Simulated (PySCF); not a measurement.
**Run report: Ag⁺, atomic calculation**

Ag⁺, configuration 1s2 2s2 2p6 3s2 3p6 3d10 4s2 4p6 4d9 5p1, multiplicity 3. Computed at this level: unrestricted BHandHLYP, def2-QZVPPD with ECP28, scalar-relativistic core potential (PySCF).

**Input**
```python
from pyscf import gto, scf, dft, mp, cc
mol = gto.M(atom="Ag 0 0 0", charge=1, spin=2, symmetry="D2h",
            basis="def2-QZVPPD",
            ecp="def2-QZVPPD")
mf = dft.UKS(mol, xc="BHANDHLYP")
mf.irrep_nelec = {'Ag': (3, 2), 'B1g': (1, 1), 'B2g': (1, 1), 'B3g': (1, 1), 'B1u': (2, 1), 'B2u': (1, 1), 'B3u': (1, 1)}
mf.kernel()
```

The script is an equivalent of what the driver set up; the driver started from orbitals of its own, so the log can be shorter than this script's would be, and it computed the properties (radii, ⟨L²⟩, response) afterwards. It held the occupations shell by shell, which the script's counts by irreducible representation don't always enforce.

Hardware: 1 CPU thread, shared host.

**Log (extracts)**
```
damping factor = 0
level_shift factor = 0
DIIS = <class 'pyscf.scf.diis.CDIIS'>
diis_start_cycle = 1
diis_space = 10
diis_damp = 0
SCF conv_tol = 1e-09
SCF conv_tol_grad = None
number electrons alpha = 10  beta = 8
XC functionals = BHANDHLYP
    A. D. Becke.,  J. Chem. Phys. 98, 1372 (1993)
    Defined through Gaussian implementation.
cycle= 1 E= -146.238326299154  delta_E= -0.0062  |g|= 0.0276  |ddm|= 0.122
cycle= 2 E= -146.238532720441  delta_E= -0.000206  |g|= 0.0129  |ddm|= 0.033
cycle= 3 E= -146.238574650557  delta_E= -4.19e-05  |g|= 0.00433  |ddm|= 0.0078
cycle= 4 E= -146.238580995699  delta_E= -6.35e-06  |g|= 0.000456  |ddm|= 0.00479
cycle= 5 E= -146.23858131691  delta_E= -3.21e-07  |g|= 0.000124  |ddm|= 0.00129
cycle= 6 E= -146.238581347584  delta_E= -3.07e-08  |g|= 1.45e-05  |ddm|= 0.000448
cycle= 7 E= -146.238581347889  delta_E= -3.06e-10  |g|= 1.17e-06  |ddm|= 4.55e-05
converged SCF energy = -146.238581347889  <S^2> = 2.0010383  2S+1 = 3.0006921
```

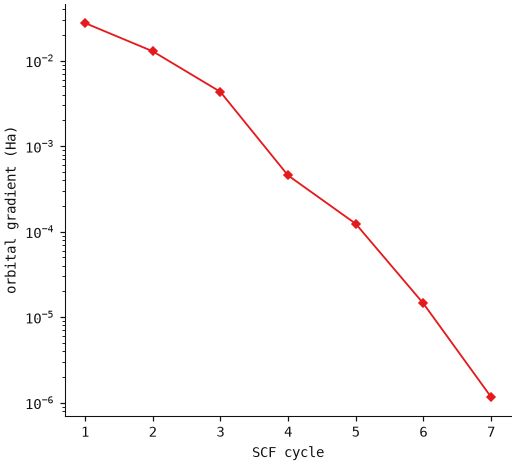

Figure 1. Convergence: orbital gradient against the SCF cycle. The residual falls at every step. It goes from 0.028 to 1.2×10⁻⁶ in 7 steps.

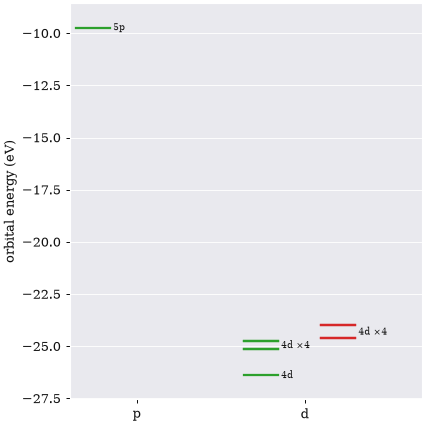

Figure 2. Orbital energies of the mean field, from the top down to −26.4 eV, by angular momentum, α spin at the left of each column and β at the right; ×n counts the orbitals under one label. Empty levels that the record names by l alone aren't drawn. The highest filled orbital is 5p α at −9.74 eV, the lowest empty one d β at −15.2 eV.

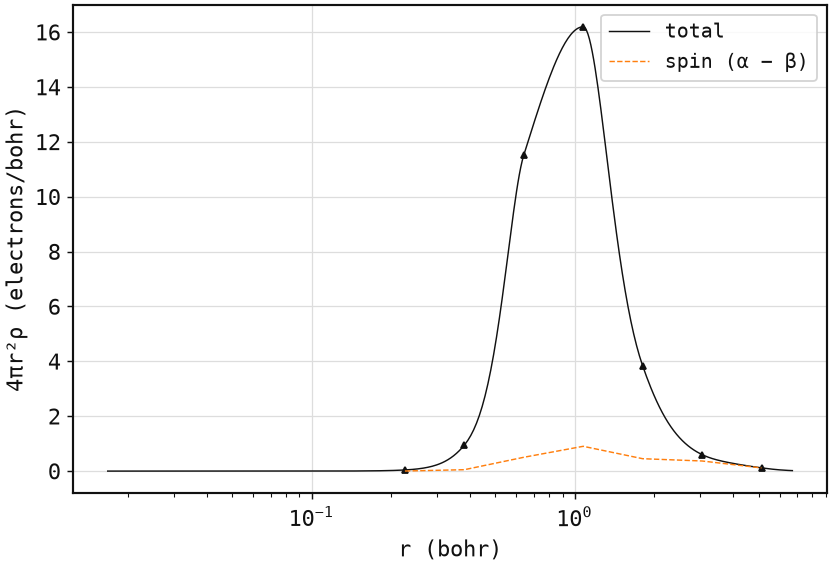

Figure 3. Spherically averaged radial density 4πr²ρ of the mean field (valence electrons alone, under a core potential) and its spin part; markers are the stored points, which are sparse, and the line is a monotone interpolation between them. The largest stored value is 16.2 electrons/bohr at r = 1.1 bohr. Root-mean-square radii of the shells: 4s 0.975, 4p 1.07, 4d 1.44, 5p 3.74 bohr.

**Results in brief**

```tsv
quantity	value
outcome	converged
total energy (valence electrons, under a core potential)	−146.238581 hartree
⟨S²⟩	2.001
⟨L²⟩	8.02
SCF iterations	7
CPU time	23 s (integrals apart)
```

**Remarks**

The driver held the occupations shell by shell, and empty s levels lie below the filled 5p. This is not the ground configuration of the species. ⟨L²⟩ departs from that of the intended term, so the determinant mixes terms. Caveats: unstable response matrix: no polarizability.
